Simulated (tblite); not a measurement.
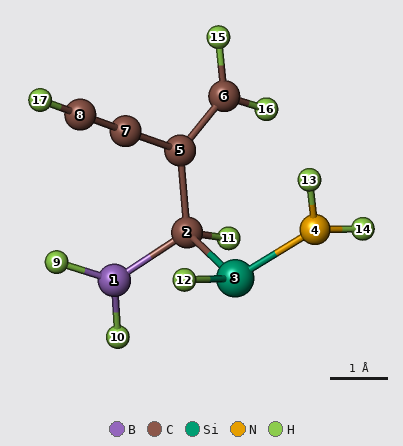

Fig. 1: The structure (ball-and-stick view, seen at a tilt; atoms are numbered from 1 in the order of the input).

Frequency calculation, with input and output: C$_{5}$H$_{9}$BNSi

- system: C$_{5}$H$_{9}$BNSi, multiplicity 2
- method: GFN2-xTB harmonic vibrations, gas phase (tblite 0.8.0)

It belongs to a series of runs on one base structure; here: H removed from Si.

What the program printed
```
mode    cm-1     km/mol
  1     -22.9      1.83
  2      65.1      0.35
  3     100.6      2.06
  4     123.9     11.40
  5     134.9      0.69
  6     140.5      1.73
  7     193.9      2.91
  8     249.8      0.09
  9     268.9      0.93
 10     300.9      0.75
 11     397.9     50.18
 12     415.5    167.42
 13     475.5     15.47
 14     507.0     26.43
 15     529.8     26.32
 16     597.9     10.35
 17     651.5     58.01
 18     665.2     27.94
 19     678.1      2.11
 20     712.7     10.07
 21     755.9      4.91
 22     800.7     60.46
 23     823.1    185.43
 24     842.8     25.52
 25     872.5     13.13
 26     895.2    162.18
 27     946.8     29.52
 28    1038.2     76.90
 29    1059.8      5.75
 30    1199.8     70.10
 31    1266.8     71.35
 32    1277.8     15.51
 33    1411.3      7.65
 34    1507.9     29.75
 35    1630.1     52.41
 36    2253.9      6.13
 37    2267.1    276.63
 38    2626.2    155.31
 39    2659.4    127.77
 40    2944.9     42.37
 41    3096.5     21.58
 42    3122.5     45.91
 43    3393.9      1.24
 44    3403.0      0.95
 45    3500.8      7.05
```

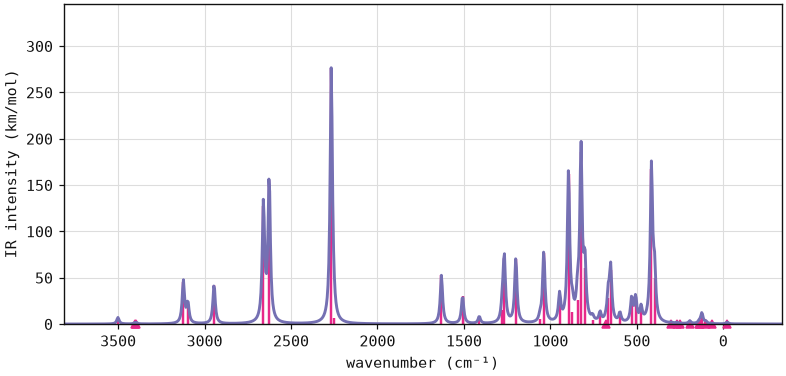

Fig. 2: Harmonic infrared spectrum, unscaled: sticks (degenerate modes added up, dark ones marked on the axis) with a Lorentzian envelope of 16 cm⁻¹ full width, scaled to the tallest stick; imaginary modes are drawn at negative wavenumbers. 45 modes from 23i to 3501 cm⁻¹, 1 imaginary beyond 8i (23i cm⁻¹): not a clean minimum; so soft a mode can be a shallow saddle, an incomplete relaxation or noise of the force constants. The strongest line is at 2267 cm⁻¹ (277 km/mol).

This output came from the following input.

Input file
```
{"job": {"kind": "ir", "xc": "GFN2-xTB", "basis": "xTB"}, "charge": 0, "multiplicity": 2}
B     -0.245917     0.904655    -2.103883
C      0.372867     0.790823    -0.697062
Si     1.393534    -0.883793    -0.772581
N      2.083870    -1.316607     0.744433
C     -0.519950     0.603251     0.479494
C     -0.333068     1.232443     1.644719
C     -1.582113    -0.325207     0.344408
C     -2.471842    -1.124795     0.242458
H     -1.307765     0.468350    -2.330951
H      0.378502     1.397489    -2.963702
H      1.102451     1.572428    -0.469023
H      0.569086    -2.025062    -1.163517
H      1.502255    -1.710439     1.471080
H      2.827410    -0.774084     1.151984
H     -0.988967     1.077931     2.484950
H      0.469247     1.939359     1.777659
H     -3.256599    -1.814710     0.149623
```

The first line tells a small driver script what to run in tblite; the rest is the geometry in Å.

Run as:
```bash
OMP_NUM_THREADS=1 python <driver script> task.json out
```

Results in brief

| quantity | value |
| --- | --- |
| outcome | converged |
| total energy | −571.9623 eV |
| zero-point energy | 75.4910 kcal/mol |
| hardware | 1 CPU thread, shared host |
| wall time | 0.66 s |
| peak memory | 0.18 GiB |

Hardware: one thread of Arm Neoverse V1. The machine was shared with other jobs.
